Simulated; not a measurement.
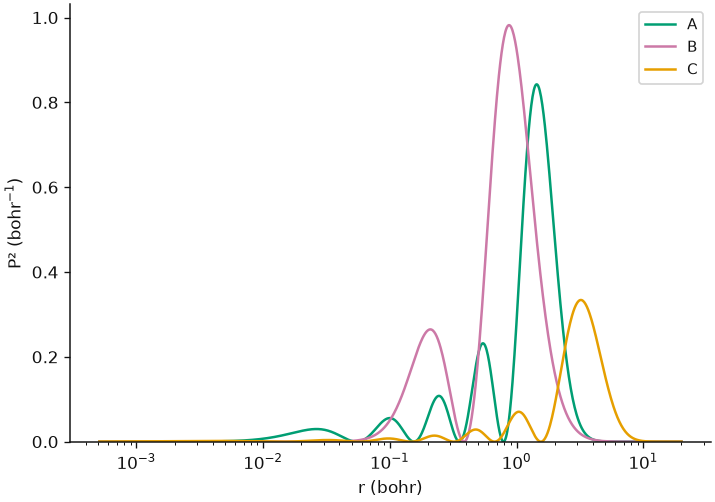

System: the neutral californium atom, configuration [Rn] 5f10 7s2 (high spin). It sits in a hard spherical wall of radius 20 bohr. The calculation used the in-house radial solver at this level: scalar-relativistic Kohn-Sham, LDA (Slater exchange, VWN5 correlation), spin-polarised, spherical densities, point nucleus.

```
Z 98
configuration [Rn] 5f10 7s2 6d0 7p0 6f0
relativity scalar-relativistic
functional lda,vwn5
spin polarised
nucleus point
wall 20 bohr
c 137.035999084
```

The plot shows the radial probability densities P² of 7s up, 6p up and 5f up.

Which curve belongs to which orbital?

A is 6p up; B is 5f up; C is 7s up. 5f up: outer maximum at 0.872 bohr, ⟨r⟩ = 1.19 bohr, 1 node, eigenvalue −5.13 eV; 6p up: outer maximum at 1.44 bohr, ⟨r⟩ = 1.65 bohr, 4 nodes, eigenvalue −25.0 eV; 7s up: outer maximum at 3.22 bohr, ⟨r⟩ = 3.85 bohr, 6 nodes, eigenvalue −4.26 eV.

Timing: the run behind this took 0.54 s (wall time) on one thread (processor not recorded).
